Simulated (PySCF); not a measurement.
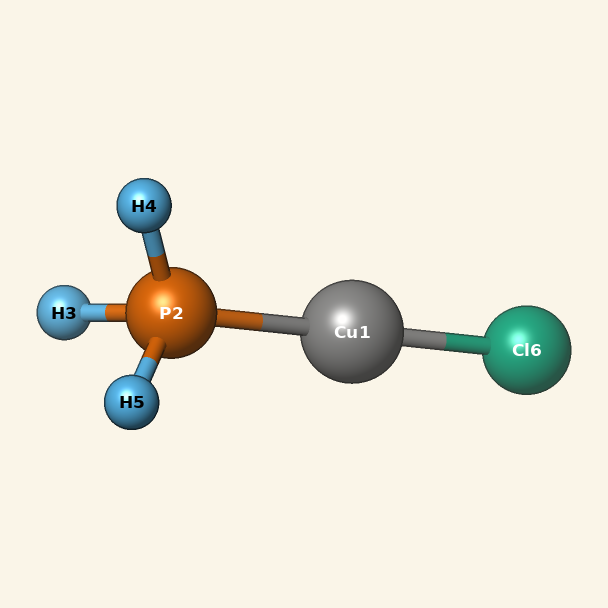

Charge 0, singlet. The computed structure is the end point of a PBE0-D3(BJ)/def2-SVP optimisation. No frequency run is at hand to confirm it as a minimum. Properties computed with PBE/pcJ-1 (pcSseg-1 on Cu) indirect spin-spin coupling, non-relativistic, gas phase (PySCF 2.14.0). Isotopes: 1H, 31P.

Give the spin–spin coupling constants of these pairs, with the number of bonds between them: P2/H5, P2/H4, H3/H5, H3/H4, H4/H5.

| pair | bonds apart | J (Hz) |
| --- | --- | --- |
| P2, H5 | 1 | 285.9 |
| P2, H4 | 1 | 285.9 |
| H3, H5 | 2 | −9.5 |
| H3, H4 | 2 | −9.5 |
| H4, H5 | 2 | −9.5 |

Run time: the PBE/pcJ-1 Cu:pcSseg-1 indirect spin-spin coupling run behind this (6 atoms in its input) took 11 s of wall time on one thread (processor not recorded).
